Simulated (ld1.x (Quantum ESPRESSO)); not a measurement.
# A PAW potential for Pm, from input to tests

Task: generate the file, and judge it by its errors in other configurations, its logarithmic derivatives, its ghosts and its cutoff.

Method: ld1.x (Quantum ESPRESSO) 7.5, PBEsol, scalar-relativistic.

### Step 1. Settings

The settings as typed:

```
element                 : promethium (Pm, Z = 61)
type                    : PAW
frozen core             : [Kr] 4d10
valence charge          : 15
reference configuration : 4f5 5s2 5p6 5d1 6s1 6p0
partial waves           : 5s (bound): rcut 1.85, rcutus 2.25 bohr; 6s (bound): rcut 1.85, rcutus 2.25 bohr; 5p (bound): rcut 2.25, rcutus 2.85 bohr; 6p (bound, empty): rcut 2.25, rcutus 2.85 bohr; 5d (bound): rcut 3.60, rcutus 4.30 bohr; 5d channel at 1.75 Ry: rcut 3.60, rcutus 4.30 bohr; 4f (bound): rcut 1.15, rcutus 1.60 bohr; 4f channel at 0.5 Ry: rcut 1.15, rcutus 1.60 bohr
local potential         : all-electron potential smoothed inside 1.35 bohr (lloc = -1)
core correction         : Bessel-smoothed model core inside 1.25 bohr
augmentation charge     : BESSEL, radius 1.05 bohr
```

### Step 2. Generating the potential

File Pm.in:

```
 &input
   title='Pm', zed=61., rel=1, dft='PBESOL', iswitch=3,
   config='[Xe] 4f5 5d1 6s1 6p0',
   nld=4, rlderiv=4.65, eminld=-5.0, emaxld=5.0, deld=0.02
 /
 &inputp
   pseudotype=3, lpaw=.true., tm=.true., lloc=-1, rcloc=1.35,
   nlcc=.true., new_core_ps=.true., rcore=1.25,
   which_augfun='BESSEL', rmatch_augfun=1.05,
   file_pseudopw='Pm.UPF', file_wfcaegen='ae.wfc', file_wfcncgen='nc.wfc', file_beta='beta', file_chi='chi', file_wfcusgen='us.wfc'
 /
8
5S  1  0   2.00   0.00  1.85  2.25  0.0
6S  2  0   1.00   0.00  1.85  2.25  0.0
5P  2  1   6.00   0.00  2.25  2.85  0.0
6P  3  1   0.00   0.00  2.25  2.85  0.0
5D  3  2   1.00   0.00  3.60  4.30  0.0
5D  3  2   0.00   1.75  3.60  4.30  0.0
4F  4  3   5.00   0.00  1.15  1.60  0.0
4F  4  3   0.00   0.50  1.15  1.60  0.0
 &test
   configts(1)='4f5 5s2 5p6 5d1 6s1 6p0'
 /
```

Run with:

```sh
$ ld1.x < Pm.in > Pm.out
```

The output, Pm.out (without the banner and most projector matrices):

```text
     Program LD1 v.7.5
     --------------------------- All-electron run ----------------------------

     Pm
     scalar relativistic calculation

     atomic number is 61.00
     dft =PBESOL   lsd =0 sic =0 latt =0  beta=0.20 tr2=1.0E-14
     Exchange-correlation= PBESOL
                           (   1   4  10   8   0   0   0)
     mesh =1259 r(mesh) = 100.89962 a.u. xmin = -7.00 dx = 0.01250
     1 Ry =  13.60569312 eV, c = 137.03599908

     n l     nl                  e(Ry)          e(Ha)          e(eV)
     1 0     1S 1( 2.00)     -3307.7256     -1653.8628    -45003.8995
     2 0     2S 1( 2.00)      -537.7520      -268.8760     -7316.4884
     2 1     2P 1( 6.00)      -480.2695      -240.1348     -6534.4000
     3 0     3S 1( 2.00)      -117.1932       -58.5966     -1594.4943
     3 1     3P 1( 6.00)       -99.1468       -49.5734     -1348.9605
     4 0     4S 1( 2.00)       -23.2245       -11.6123      -315.9857
     4 1     4P 1( 6.00)       -17.3015        -8.6507      -235.3985
     3 2     3D 1(10.00)       -74.4029       -37.2014     -1012.3030
     5 0     5S 1( 2.00)        -2.9945        -1.4972       -40.7421
     5 1     5P 1( 6.00)        -1.5876        -0.7938       -21.5998
     4 2     4D 1(10.00)        -8.9383        -4.4692      -121.6121
     4 3     4F 1( 5.00)        -0.0831        -0.0415        -1.1302
     5 2     5D 1( 1.00)        -0.0888        -0.0444        -1.2086
     6 0     6S 1( 1.00)        -0.2327        -0.1164        -3.1662
     6 1     6P 1( 0.00)        -0.0754        -0.0377        -1.0253

     final scf error:  3.9E-15 reached in  32 iterations

     Etot =  -20033.806097 Ry,  -10016.903048 Ha, -272573.817836 eV

     Ekin =   21367.828140 Ry,   10683.914070 Ha,  290724.112384 eV
     Encl =  -48725.749566 Ry,  -24362.874783 Ha, -662947.595784 eV
     Eh   =    7774.225510 Ry,    3887.112755 Ha,  105773.726554 eV
     Exc  =    -450.110181 Ry,    -225.055090 Ha,   -6124.060989 eV

     normalization and overlap integrals

     s(1S/1S) =  1.000000  <r> =   0.0232  <r2> =    0.0007  r(max) =   0.0148
     s(2S/2S) =  1.000000  <r> =   0.0990  <r2> =    0.0116  r(max) =   0.0843
     s(2P/2P) =  1.000000  <r> =   0.0871  <r2> =    0.0093  r(max) =   0.0673
     s(3S/3S) =  1.000000  <r> =   0.2606  <r2> =    0.0776  r(max) =   0.2379
     s(3P/3P) =  1.000000  <r> =   0.2589  <r2> =    0.0777  r(max) =   0.2350
     s(4S/4S) =  1.000000  <r> =   0.5930  <r2> =    0.3968  r(max) =   0.5497
     s(4P/4P) =  1.000000  <r> =   0.6279  <r2> =    0.4484  r(max) =   0.5779
     s(3D/3D) =  1.000000  <r> =   0.2363  <r2> =    0.0657  r(max) =   0.1924
     s(5S/5S) =  1.000000  <r> =   1.4423  <r2> =    2.3428  r(max) =   1.2861
     s(5P/5P) =  1.000000  <r> =   1.7022  <r2> =    3.3017  r(max) =   1.4574
     s(4D/4D) =  1.000000  <r> =   0.6882  <r2> =    0.5499  r(max) =   0.6000
     s(4F/4F) =  1.000002  <r> =   1.0866  <r2> =    1.7352  r(max) =   0.6387
     s(5D/5D) =  1.000000  <r> =   3.6694  <r2> =   17.3364  r(max) =   2.2856
     s(6S/6S) =  1.000000  <r> =   4.5184  <r2> =   23.2807  r(max) =   3.8157
     s(6P/6P) =  1.000000  <r> =   6.4882  <r2> =   48.7484  r(max) =   5.2811

     ------------------------ End of All-electron run ------------------------

     --------------------- Generating PAW atomic setup --------------------

      Generating local potential from pseudized AE potential:
      Matching radius rcloc =   1.3500

      Local pseudo, rcloc= 1.335 Estimated cut-off energy=    13.93 Ry

      Computing core charge for nlcc:

       r > 1.25 : true rho core
      Core charge pseudized with two Bessel functions
      Integrated core pseudo-charge :  11.55
      Wfc-us  5S rcutus= 2.257  Estimated cut-off energy=    10.74 Ry
      Wfc-us  6S rcutus= 2.257  Estimated cut-off energy=    21.45 Ry
      Wfc-us  5P rcutus= 2.827  Estimated cut-off energy=    10.76 Ry
      Wfc-us  6P rcutus= 2.827  Estimated cut-off energy=    20.01 Ry
      Wfc-us  5D rcutus= 4.324  Estimated cut-off energy=     6.14 Ry
      Wfc-us  5D rcutus= 4.324  Estimated cut-off energy=     7.40 Ry
      Wfc-us  4F rcutus= 1.591  Estimated cut-off energy=    62.62 Ry
      Wfc-us  4F rcutus= 1.591  Estimated cut-off energy=    74.13 Ry

     Required augmentation: BESSEL   radius:    1.050000
     Suggested rho cutoff for augmentation: 139.43 Ry

     Estimated PAW energy = -561.530334 Ryd

     The PAW screened D coefficients
    13.27049     5.68259     0.00000     0.00000     0.00000     0.00000
     0.00000     0.00000
     5.68259     2.38775     0.00000     0.00000     0.00000     0.00000
     0.00000     0.00000
     0.00000     0.00000     0.86491     1.18652     0.00000     0.00000
     0.00000     0.00000
     0.00000     0.00000     1.18652     0.73596     0.00000     0.00000
     0.00000     0.00000
     0.00000     0.00000     0.00000     0.00000    -0.05906     0.04749
     0.00000     0.00000
     0.00000     0.00000     0.00000     0.00000     0.04749     0.24518
     0.00000     0.00000
     0.00000     0.00000     0.00000     0.00000     0.00000     0.00000
    -1.20338    -0.59024
     0.00000     0.00000     0.00000     0.00000     0.00000     0.00000
    -0.59024    -0.27803

     The PAW descreened D coefficients (US)
    -3.16191    -2.03175     0.00000     0.00000     0.00000     0.00000
     0.00000     0.00000
    -2.03175    -1.04414     0.00000     0.00000     0.00000     0.00000
     0.00000     0.00000
     0.00000     0.00000     7.27276    -2.54827     0.00000     0.00000
     0.00000     0.00000
     0.00000     0.00000    -2.54827    -2.44702     0.00000     0.00000
     0.00000     0.00000
     0.00000     0.00000     0.00000     0.00000     8.85672     6.50066
     0.00000     0.00000
     0.00000     0.00000     0.00000     0.00000     6.50066     1.77394
     0.00000     0.00000
     0.00000     0.00000     0.00000     0.00000     0.00000     0.00000
    13.89111     8.30628
     0.00000     0.00000     0.00000     0.00000     0.00000     0.00000
     8.30628     4.98596

     ------------------- End of pseudopotential generation -------------------

     [... the all-electron block is printed once more ...]


     Computing logarithmic derivative in   4.63157
     Computing logarithmic derivative in   4.63157
     Computing the partial wave expansion
     R is outside the sphere for l=    0 j= 0.00
     R is outside the sphere for l=    0 j= 0.00
     R is outside the sphere for l=    1 j= 0.00
     R is outside the sphere for l=    1 j= 0.00
     R is outside the sphere for l=    2 j= 0.00
     R is outside the sphere for l=    2 j= 0.00
     R is outside the sphere for l=    3 j= 0.00
     R is outside the sphere for l=    3 j= 0.00

     ---------------------- Testing the pseudopotential ----------------------

     Pm
     scalar relativistic calculation

     atomic number is 61.00   valence charge is 15.00
     dft = SLA  PW   PSX  PSC   lsd =0 sic =0 latt =0  beta=0.20 tr2=1.0E-14
     mesh =1259 r(mesh) = 100.89962 xmin = -7.00 dx = 0.01250

     n l     nl             e AE (Ry)        e PS (Ry)    De AE-PS (Ry)
     4 3     4F   1( 5.00)       -0.08307       -0.08322        0.00015
     1 0     5S   1( 2.00)       -2.99449       -2.99465        0.00016
     2 1     5P   1( 6.00)       -1.58756       -1.58771        0.00015
     3 2     5D   1( 1.00)       -0.08883       -0.08895        0.00011
     2 0     6S   1( 1.00)       -0.23271       -0.23279        0.00008
     3 1     6P   1( 0.00)       -0.07536       -0.07542        0.00006

     eps = 8.3E-15  iter = 20

     Etot =  -20033.806097 Ry,  -10016.903048 Ha, -272573.817836 eV
     Etotps =  -561.530341 Ry,    -280.765171 Ha,   -7640.009503 eV

     Ekin =     265.886069 Ry,     132.943035 Ha,    3617.564261 eV
     Encl =    -502.003469 Ry,    -251.001735 Ha,   -6830.105148 eV
     Ehrt =     124.697200 Ry,      62.348600 Ha,    1696.591835 eV
     Ecxc =    -450.110141 Ry,    -225.055071 Ha,   -6124.060452 eV
     (Ecc =     -25.252835 Ry,     -12.626418 Ha,    -343.582324 eV)

     ---------------------- End of pseudopotential test ----------------------
```

Run time: 1.8 s. Hardware: 1 thread of Neoverse-V1, shared host. (Generation and the later configuration tests together.)

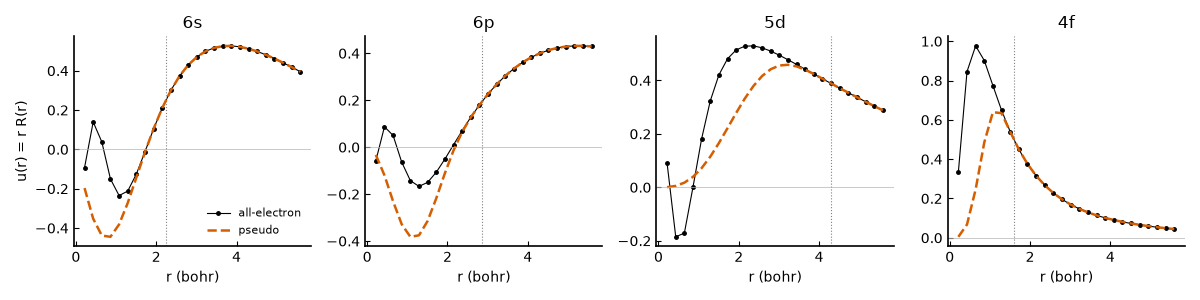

Bound waves of the atom and their pseudo partners (6s, 6p, 5d, 4f), with the matching radii dotted. The curves join 26 sampled radii, too few to resolve the innermost nodes.

### Step 3. Configuration tests

File Pm.test.in:

```
 &input
   title='Pm', zed=61., rel=1, dft='PBESOL', iswitch=2,
   config='[Xe] 4f5 5d1 6s1 6p0'
 /
 &test
   file_pseudo='Pm.UPF', nconf=8,
   configts(1)='4f5 5s2 5p6 5d1 6s1 6p0',
   configts(2)='4f5 5s2 5p6 5d0 6s2 6p0',
   configts(3)='4f5 5s2 5p6 5d0 6s1 6p0',
   configts(4)='4f5 5s2 5p6 5d0 6s0 6p0',
   configts(5)='4f3 5s2 5p6 5d0 6s0 6p0',
   configts(6)='4f5 5s2 5p6 5d0 6s1 6p1',
   configts(7)='4f5 5s2 5p6 5d0 6s0 6p2',
   configts(8)='4f5 5s1 5p6 5d0 6s2 6p0'
 /
```

Run with:

```sh
$ ld1.x < Pm.test.in > Pm.test.out
```

Pm.test.out, the pseudopotential blocks:

```text
     ---------------------- Testing the pseudopotential ----------------------

     Pm
     scalar relativistic calculation

     atomic number is 61.00   valence charge is 15.00
     dft =SLA  PW   PSX  PSC   lsd =0 sic =0 latt =0  beta=0.20 tr2=1.0E-14
     mesh =1259 r(mesh) = 100.89962 xmin = -7.00 dx = 0.01250

     n l     nl             e AE (Ry)        e PS (Ry)    De AE-PS (Ry)
     4 3     4F   1( 5.00)       -0.08307       -0.08322        0.00015
     1 0     5S   1( 2.00)       -2.99449       -2.99465        0.00016
     2 1     5P   1( 6.00)       -1.58756       -1.58771        0.00015
     3 2     5D   1( 1.00)       -0.08883       -0.08895        0.00011
     2 0     6S   1( 1.00)       -0.23271       -0.23279        0.00008
     3 1     6P   1( 0.00)       -0.07536       -0.07542        0.00006

     eps = 8.2E-15  iter = 21

     Etot =  -20033.806097 Ry,  -10016.903048 Ha, -272573.817836 eV
     Etotps =  -561.530345 Ry,    -280.765172 Ha,   -7640.009548 eV

     Ekin =     265.886047 Ry,     132.943024 Ha,    3617.563966 eV
     Encl =    -502.003449 Ry,    -251.001725 Ha,   -6830.104879 eV
     Ehrt =     124.697198 Ry,      62.348599 Ha,    1696.591809 eV
     Ecxc =    -450.110141 Ry,    -225.055070 Ha,   -6124.060444 eV
     (Ecc =     -25.252835 Ry,     -12.626418 Ha,    -343.582324 eV)

     ---------------------- End of pseudopotential test ----------------------
```

7 tests gave no usable energy difference (4f5 5s2 5p6 5d0 6s2 6p0; 4f5 5s2 5p6 5d0 6s1 6p0; 4f5 5s2 5p6 5d0 6s0 6p0; 4f3 5s2 5p6 5d0 6s0 6p0; others); the test run stopped with "negative rho".

### Step 4. Does it scatter like the atom?

Taken from the files of the generation run. The phase is arctan(r·u′/u) with u = r·R, unwrapped, with energies in Ry. A pole is an energy at which the radial function vanishes at the test radius. The pseudo phase is shifted by a multiple of π to meet the all-electron one at the reference energy. Levels narrower than the energy grid can be missing from the poles. Left out: p, where the overlap operator is not positive , so their phases aren't trusted. The last column is the largest difference on the grid between −1 and +1 Ry.

| channel | radius (bohr) | reference (Ry) | poles AE | poles PS | window around the reference with phases within 0.05 rad (Ry) | largest difference near zero (rad) |
| --- | --- | --- | --- | --- | --- | --- |
| s | 4.63 | -0.23 | -2.99, 0.27, 2.97 | -2.99, 0.27, 2.98 | below 4.5 | 0.001 |
| d | 4.63 | -0.09 | 0.08, 1.92 | 0.08, 1.92, 3.47 | below 0.6 | 0.082 |
| f | 4.63 | -0.08 | -0.07, 1.45, 3.70 | -0.07, 1.45, 3.71 | the whole range | 0.001 |

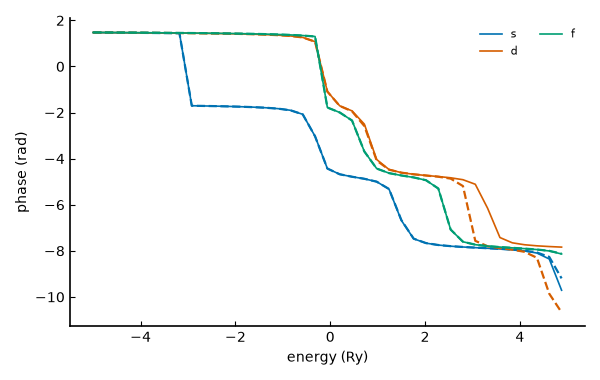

All-electron (solid) and pseudo (dashed) phases against energy.

### Step 5. Cutoff and ghost test in a Bessel basis

This step uses the generator's waves and projectors in a separate script. Basis: spherical Bessel functions vanishing at 20 bohr, q² up to the cutoff; potential fixed at the reference.

No cutoffs are read. The overlap operator is not positive in p (lowest eigenvalue -0.477), so the test is not defined there. Ghost test: ghost state, bound below the all-electron valence or empty levels of the same l: s at -108.1 eV (p not tested).

### Step 6. Outcome

| quantity | value |
| --- | --- |
| cutoffs | not determined |
| bound ghosts | s at -108.14 eV |
| configuration tests | no usable energy difference |
| largest phase difference near zero energy, channels read | 0.082 rad |
| lowest eigenvalue of the overlap (Bessel basis) | -0.477 (p) |

**Reading.** It has a bound ghost (s), a state that the atom doesn't have, and that rules the file out. The overlap operator is not positive definite in p, so a plane-wave run would break down once the basis is large enough. The test run broke off, so later configurations gave nothing; no test gave an energy difference. No cutoffs are read. Near zero energy the largest phase difference among the channels read is 0.08 rad, in the d channel.
